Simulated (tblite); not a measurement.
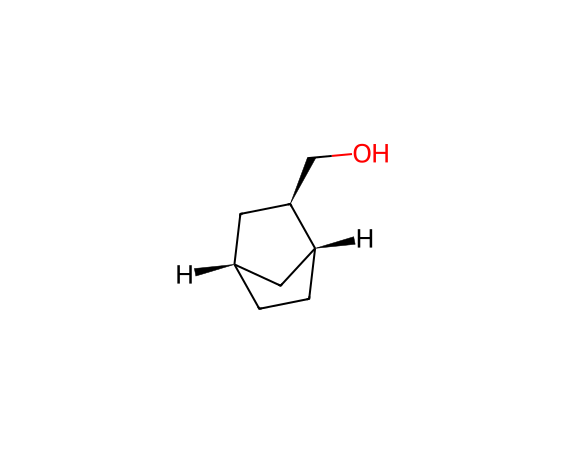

Figure made from data computed with tblite.

Transcribe the drawing into SMILES.

Answer. OC[C@@H]1C[C@H]2CC[C@@H]1C2

What is the molecular formula?

Answer. C8H14O.

An optimisation with GFN2-xTB gave a structure of which point group?

Answer. C1.

Time and hardware: the GFN2-xTB harmonic vibrations run behind this (23 atoms in its input) took 0.73 s of wall time on one thread of Arm Neoverse V2, with a peak memory of 0.18 GiB. The host was shared, so the time is rough.
